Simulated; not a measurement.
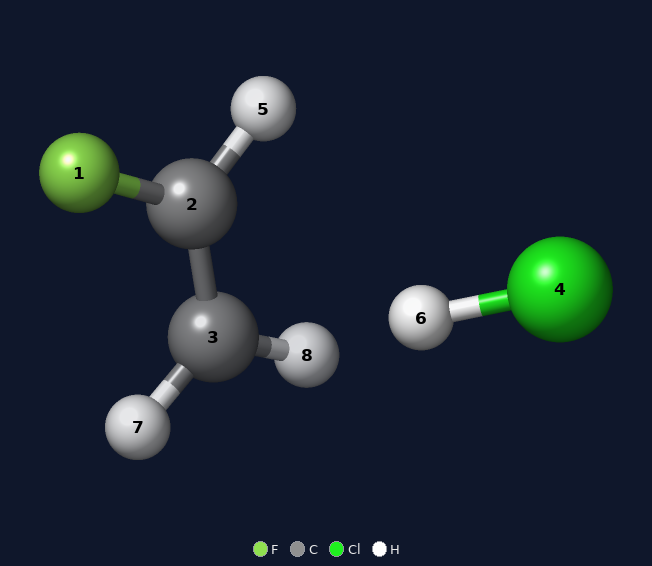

Atoms carry their numbers in the input. The computed structure is the end point of a PBE-D4/def2-SVP optimisation. No frequency run is at hand to confirm it as a minimum.

List the bonds and their lengths.

```
  bond  length (Å)
 F1–C2       1.338
 C2–C3       1.341
 C2–H5       1.105
 C3–H7       1.100
 C3–H8       1.099
Cl4–H6       1.308
```

Time and hardware: the calculation behind this (8 atoms in its input) needed 58 s (wall time) on 2 threads of Arm Neoverse V2. The host was shared with other jobs. The program was a development build.
